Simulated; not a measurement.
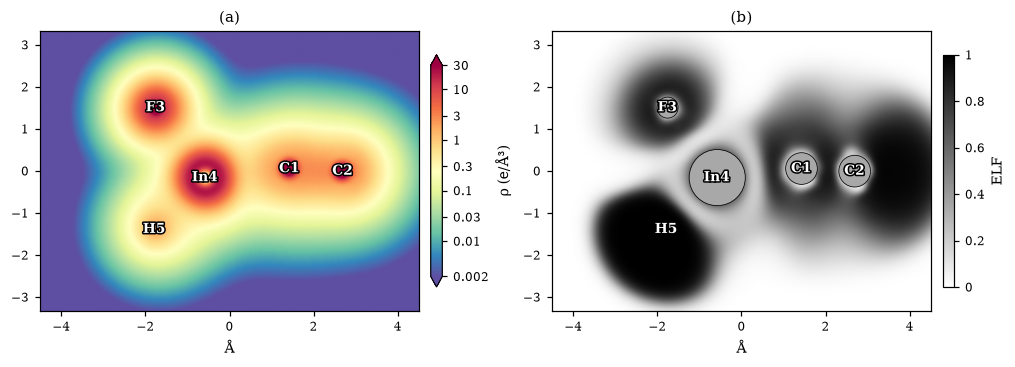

C₂HFIn (charge −1). (a) electron density; (b) ELF on the molecular plane. Grey discs cover the atomic cores in the ELF map.

Geometry: r2SCAN-D4/def2-SVPD; core potentials replace the inner electrons of In.

The calculation used isolated molecule in a Gaussian basis; Kohn-Sham density functional theory, functional PBE0.

```xyz
5

C    -0.3650    0.9554   -0.3415
C    -0.8260    2.0477   -0.7863
F     1.9497   -1.6053    0.2258
In    0.0849   -0.8234    0.4935
H    -0.6268   -2.0621    1.4648
```

### What do the fields say about this system?

The section cuts through C, F, In and H sites.
C–C (1.27 Å): ρ at the midpoint is about 2.7 e/Å³; the ELF peaks at about 0.90 between the atoms: a short, multiple covalent bond.
C–In (2.02 Å): ρ at the midpoint is about 0.84 e/Å³; the ELF peaks at about 0.85 in the valence shell of C, 0.7 Å from its nucleus, and drops to about 0.20 between the two atoms.
In–F (2.04 Å): ρ at the midpoint is about 0.64 e/Å³; the ELF peaks at about 0.85 in the valence shell of F, 0.6 Å from its nucleus, and drops to about 0.10 between the two atoms.
In–H (1.73 Å): the density is about 1.2 e/Å³ at the midpoint; the ELF climbs to about 1 towards the hydrogen.
The ELF also peaks beside C2 and F3, away from the bonds: lone-pair regions.

The run behind this (5 atoms in its input) took 8.1 s on one thread of Arm Neoverse V1. Launch command: `dft run input.yaml --threads 1 --pin off --max-ram 2610MiB --events-out events.jsonl --progress --plain --runs-dir runs`. The host was shared, and the program was a development build.
